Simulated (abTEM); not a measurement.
# High-resolution microscope picture of MnTlCl₃ along [001]

MnTlCl₃, cubic, space group Pm3̄m (No. 221), a = 5.059 Å. Simulated picture (abTEM, multislice) for a parallel beam of 200 keV electrons through 20 Å of crystal, with a spherical aberration of 10 µm and a 35 mrad aperture. Underfocus counts as positive. On the right, the intensity at the marked columns in five pictures at separate settings of the focus.

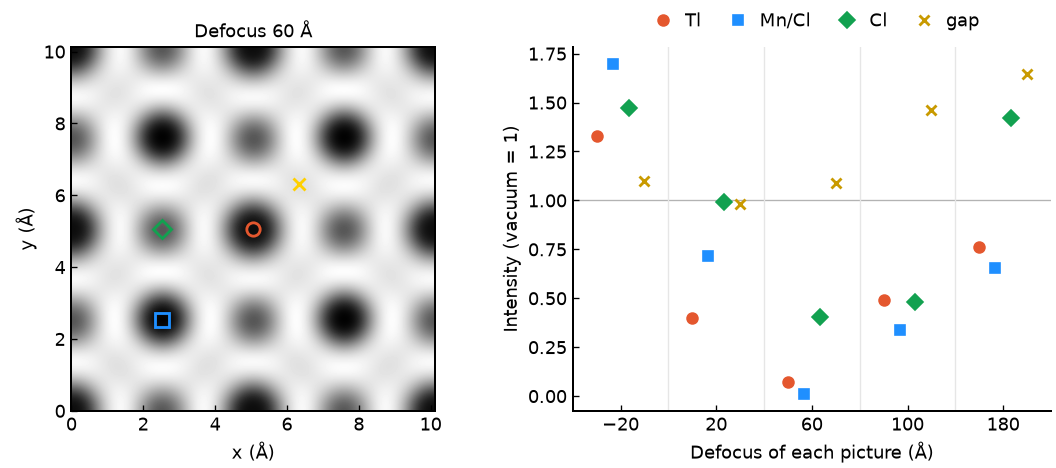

The Mn/Cl column is dark at a defocus of 60 Å (0.01 of the vacuum level) and bright at −20 Å (1.70). Whether atoms look dark or bright is a matter of focus, which is why such pictures are read beside a simulation. In the picture shown, the darkest of these places is the Mn/Cl column (0.01) and the brightest the gap (1.09). The run says nothing on whether this crystal structure is the stable one.

The run (abTEM, HRTEM image, MnTlCl3) took 4.8 s on 1 thread of Intel Xeon Platinum 8375C at 2.90GHz (Ice Lake), shared host.
